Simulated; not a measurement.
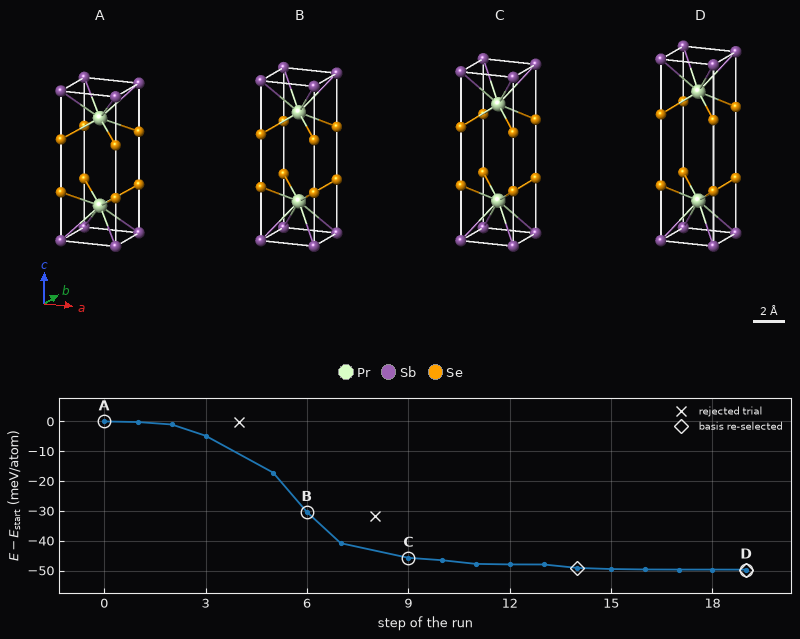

Frames of a relaxation of a crystal of Pr2SbSe2 (a generated structure, set up in P4/mmm), marked on the history of the run. The picture is a ball-and-stick view of the cell of the calculation, seen slightly off an axis.

The calculation used DFT PBE, scalar-relativistic, plane waves, PAW; 4f electrons in the core of a trivalent norm-conserving potential. Set-up: plane-wave cutoff 660 eV; k-point mesh 10 × 10 × 4; occupations gaussian; smearing width 0.1 eV; no spin polarisation; cell and atoms relaxed; force threshold 0.01 eV/Å; at most 80 steps.

Question: What happens along the run?

Answer: The largest moves relative to the cell, 0.24 Å, are those of Se atoms. By element the largest moves are Se 0.24 Å, Pr 0.09 Å. Sb stays in place. Cell: a = b 3.930 → 3.773 Å (−4.0 %), c 10.215 → 12.387 Å (+21.3 %). Volume +11.8 %. Near-neighbour distances that change, for instance: Pr–Sb 3.492 → 3.637 Å, Pr–Se 3.022 → 2.966 Å. Among the angles between lasting bonds that change: Pr–Se–Pr 133.7° → 128.2°, Pr–Se–Pr 81.1° → 79.0°. The space group stays P4/mmm (No. 123). Over 15 accepted moves (19 points after the start) the energy falls by 49.7 meV per atom. Largest force component: 0.032 eV/Å at the start, 0.0022 eV/Å at the end. Pressure: 0.04 GPa at the start and 0.01 GPa at the end. The line search rejected the trial steps at points 4, 8 of the run, counted from 0. At 2 points the geometry stayed and the basis and grid were re-selected for the new cell (energy shift of 1.2 meV per atom at most each time). The run took 14 min on 1 thread of Arm Neoverse V2, with other jobs on the host, peak memory 0.91 GiB. Energy changes below include the shifts from bases selected anew. From step 0 to 6: Pr atoms move most (0.16 Å), volume +1.0 %, energy −30.4 meV per atom. From step 6 to 9: Se atoms move most (0.09 Å), volume +2.5 %, energy −15.4 meV per atom. From step 9 to 19: Se atoms move most (0.28 Å), volume +7.9 %, energy −4.0 meV per atom.

| step | E − E(0), meV/atom | largest force component, eV/Å | pressure, GPa | volume, Å³/atom | note |
| --- | --- | --- | --- | --- | --- |
| 0 | 0.00 | 0.0324 | 0.04 | 31.556 |  |
| 1 | -0.20 | 0.0240 | -0.01 | 31.584 |  |
| 2 | -1.02 | 0.0965 | -0.10 | 31.639 |  |
| 3 | -4.78 | 0.1421 | -0.10 | 31.696 |  |
| 4 | -0.09 | 0.7266 | 0.36 | 31.892 | rejected |
| 5 | -17.16 | 0.1781 | -0.18 | 31.876 |  |
| 6 | -30.38 | 0.1697 | 0.06 | 31.873 |  |
| 7 | -40.83 | 0.1756 | 0.25 | 31.972 |  |
| 8 | -31.70 | 0.4652 | 0.11 | 33.135 | rejected |
| 9 | -45.73 | 0.0325 | 0.32 | 32.678 |  |
| 10 | -46.53 | 0.0913 | -0.01 | 33.392 |  |
| 11 | -47.77 | 0.0174 | 0.04 | 33.586 |  |
| 12 | -47.95 | 0.0008 | 0.02 | 33.855 |  |
| 13 | -47.96 | 0.0009 | 0.01 | 33.972 |  |
| 14 | -49.12 | 0.0011 | 0.07 | 33.972 | same geometry, new basis |
| 15 | -49.49 | 0.0013 | 0.03 | 34.449 |  |
| 16 | -49.64 | 0.0022 | 0.02 | 34.889 |  |
| 17 | -49.67 | 0.0010 | 0.00 | 35.158 |  |
| 18 | -49.68 | 0.0022 | 0.01 | 35.275 |  |
| 19 | -49.69 | 0.0022 | 0.01 | 35.275 | same geometry, new basis |

Limits of the set-up: without a dispersion correction the spacing of layers or molecules that only dispersion holds together is unreliable.
